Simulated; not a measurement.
System: the fermium ion Fm⁺, configuration [Xe] 4f14 5d10 5f12 6s1.5 6p6 7s1.5 (5f: 7 up, 5 down, 6s: 1 up, 0.5 down, 7s: 1 up, 0.5 down). The calculation used the in-house radial solver at this level: scalar-relativistic Kohn-Sham, MS2 meta-GGA, spin-polarised, spherical densities, finite nucleus.

Wanted: the electron density ρ(r) on a logarithmic scale.

The density falls from 4.7×10⁶ electrons/bohr³ at the inner end (r = 0.00050 bohr) to 0.001 at r = 4.54 bohr, a common measure of the size of an atom or ion. The highest occupied orbital, 7s down (⟨r⟩ = 3.41 bohr, −9.97 eV), is also the most diffuse and sets the fall-off far out: over the last part drawn ln ρ falls by 1.6 per bohr, against 2√(−2ε) = 1.7 for the pure exponential. The steps in the slope mark the shells; the radial density has its minima at 0.015, 0.066, 0.18 and 0.53 bohr.

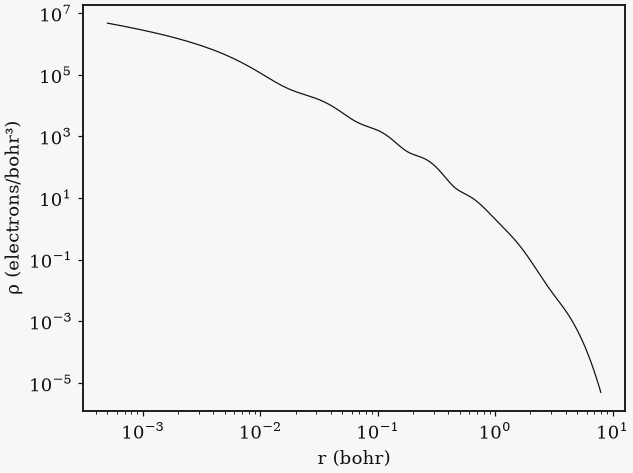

Run time: the run behind this took 0.35 s on one thread (processor not recorded).
